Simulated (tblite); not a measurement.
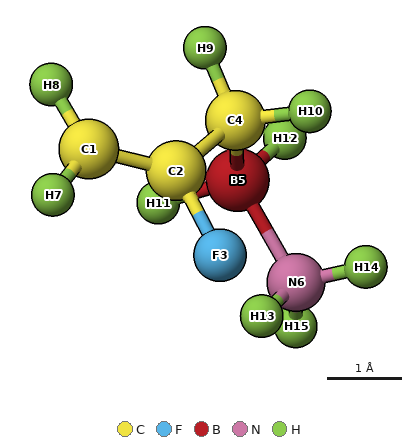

Figure 1. The structure (ball-and-stick view, seen at a tilt; atoms are numbered from 1 in the order of the input). Bond lengths as drawn: B–C 1.65 Å, B–H 1.19 Å, B–N 1.64 Å, C–C 1.32 to 1.48 Å, C–F 1.38 Å, C–H 1.07 to 1.09 Å and H–N 1.01 to 1.02 Å.

**C₃H₉BFN: frequency calculation**

C₃H₉BFN, SMILES C=C(F)C[BH2-][NH3+], computed with GFN2-xTB harmonic vibrations, gas phase (tblite 0.8.0).

## Input file
```
{"job": {"kind": "ir", "xc": "GFN2-xTB", "basis": "xTB"}, "charge": 0, "multiplicity": 1}
C      2.393240    -0.207568    -0.509220
C      1.229429     0.366130    -0.266762
F      0.703665     1.174082    -1.258354
C      0.334596     0.246858     0.901554
B     -1.007521    -0.653627     0.581092
N     -1.853619     0.210802    -0.527978
H      2.917372    -0.057069    -1.436361
H      2.844564    -0.848965     0.222362
H      0.894067    -0.210017     1.714720
H      0.043480     1.250763     1.223197
H     -0.747294    -1.694074     0.066831
H     -1.709967    -0.753453     1.535925
H     -1.237416     0.405989    -1.312682
H     -2.145867     1.090520    -0.114544
H     -2.663144    -0.312381    -0.841692
```

The first line tells a small driver script what to run in tblite; the rest is the geometry in Å.

Machine: 1 CPU thread, shared host.

Command:
```bash
OMP_NUM_THREADS=1 python <driver script> task.json out
```

## The program's output
```
mode    cm-1     km/mol
  1      56.7     20.25
  2     115.2     12.82
  3     185.4     13.69
  4     203.4      9.63
  5     293.0     16.88
  6     381.9      2.27
  7     437.4      7.55
  8     558.5      9.59
  9     652.1     18.91
 10     656.1     33.32
 11     696.2      7.19
 12     715.6     23.20
 13     782.0      5.42
 14     830.1     28.81
 15     848.7     44.04
 16     866.9     75.82
 17     939.6     15.17
 18     966.9     47.33
 19    1008.2     32.58
 20    1083.4    152.97
 21    1125.1    130.25
 22    1214.1     75.66
 23    1228.7    106.86
 24    1241.8     40.13
 25    1253.2    225.93
 26    1382.1     11.22
 27    1475.3     10.25
 28    1489.1     38.50
 29    1500.2     58.05
 30    1727.6    148.82
 31    2471.3    273.41
 32    2480.2    184.89
 33    2949.1     78.04
 34    3033.3     35.46
 35    3124.9     11.32
 36    3172.3     26.08
 37    3397.6     35.77
 38    3419.5     14.88
 39    3442.4     12.22
```

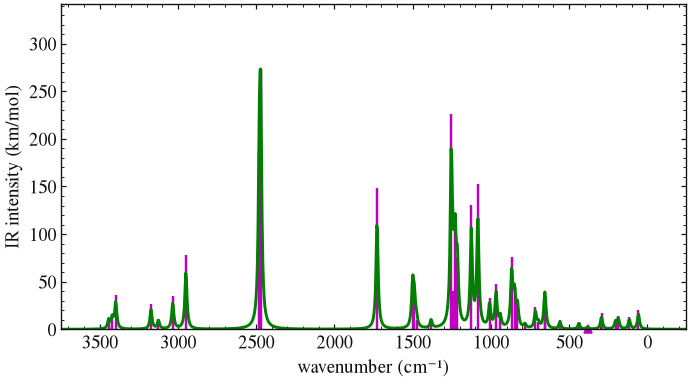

Figure 2. Harmonic infrared spectrum, unscaled: sticks (degenerate modes added up, dark ones marked on the axis) with a Lorentzian envelope of 16 cm⁻¹ full width, scaled to the tallest stick. 39 modes from 57 to 3442 cm⁻¹, none imaginary. The strongest line is at 2471 cm⁻¹ (273 km/mol).

## Results in brief

```tsv
quantity	value
outcome	converged
total energy	−540.8347 eV
zero-point energy	76.3470 kcal/mol
wall time	0.57 s
peak memory	0.18 GiB
```

Hardware used: one thread of Arm Neoverse N1. The machine was shared with other jobs.
